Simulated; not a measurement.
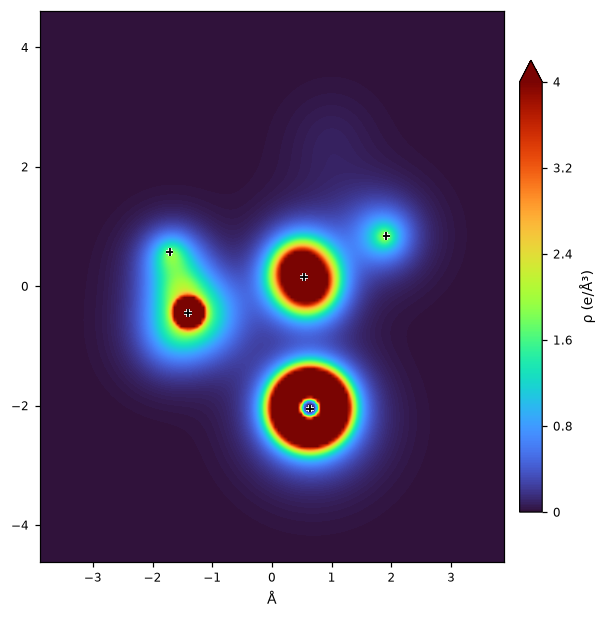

The electron density on a plane through atoms (crosses mark nuclei in the plane).

Level of theory: RKS PBE0-D4/def2-TZVPP.

Candidates:
A. CH5BBrN
B. CH8AlNS
C. CH7InOSi

> Which system is this?

Candidate C: CH7InOSi on the plane of atoms O3, In1 and C5, which holds In, O, H and C. In–O (2.21 Å): the density is about 0.45 e/Å³ at the midpoint. C–In (2.60 Å): the density is about 0.26 e/Å³ at the midpoint.

Cost: 3 timed runs behind this (PBE0-D4/def2-TZVPP; inputs of 9 to 12 atoms) took 2.2 to 3 s of wall time each, on 4 to 8 threads of Arm Neoverse V1. The hosts were shared, so the times are rough. The program was a development build.
